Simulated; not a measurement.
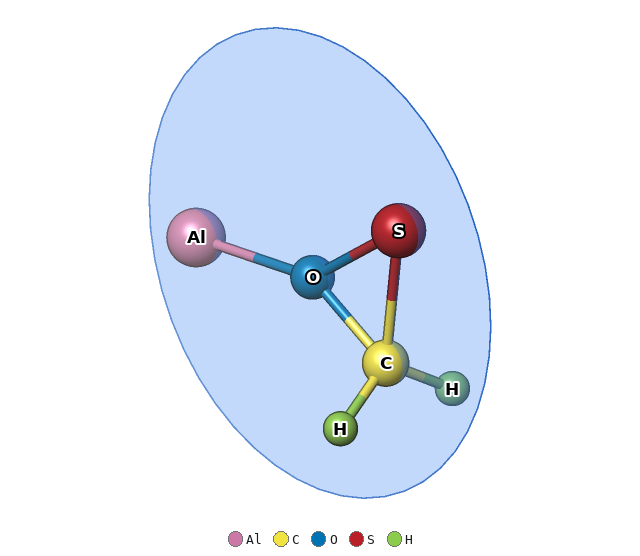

All proper rotation axes (lines) and mirror planes (discs) of the structure are drawn in. Distant atoms are faded towards the background colour. Charge +1, singlet. The computed structure is the end point of a PBE0-D4/def2-TZVP optimisation. No frequency run is at hand to confirm it as a minimum.

### Name the symmetry elements and the point group.

It has 1 mirror plane. Point group Cs. The group has 2 operations. The geometry is achiral, and symmetry allows a dipole moment.

Time and hardware: the PBE0-D4/def2-TZVP run behind this (6 atoms in its input) took 10 s of wall time on 2 threads of AMD EPYC 9B45. The host was shared, so the time is rough. The program was a development build.
